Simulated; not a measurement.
# Where Rb sits on Pt(100)

Rb atoms on one face of a Pt(100) slab of four planes, one for every four atoms of the outermost plane. The atoms were relaxed with PBE. Deeper planes are drawn paler.

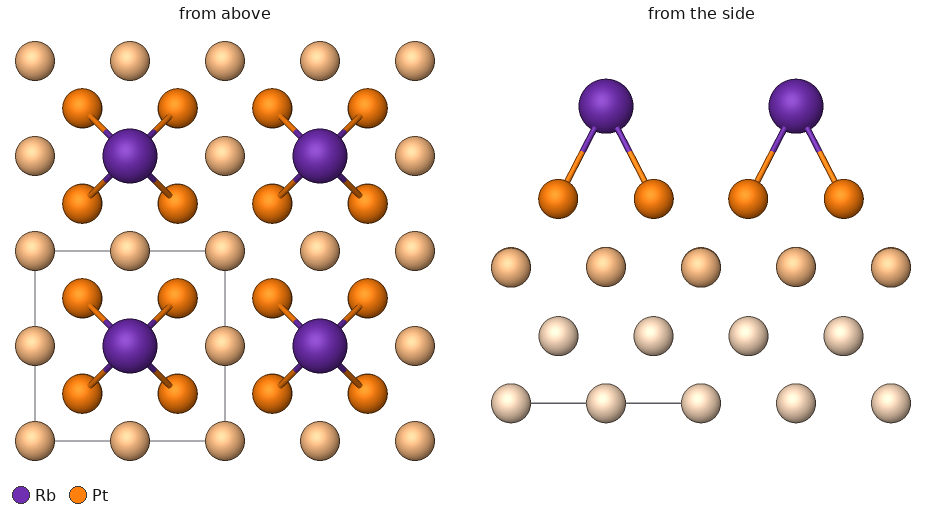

Each Rb sits in a hollow between four atoms, 2.71 Å above the outermost plane of Pt, with Rb–Pt distances of 3.35 Å. Whether another site would be lower in energy isn't told by this run.

Measured cost: 4.7 min on 4 threads of Arm Neoverse V2, shared host (relaxation of atoms and DOS, PBE, RbPt16, 17 atoms, k-mesh 6×6×1, cutoff 420 eV).
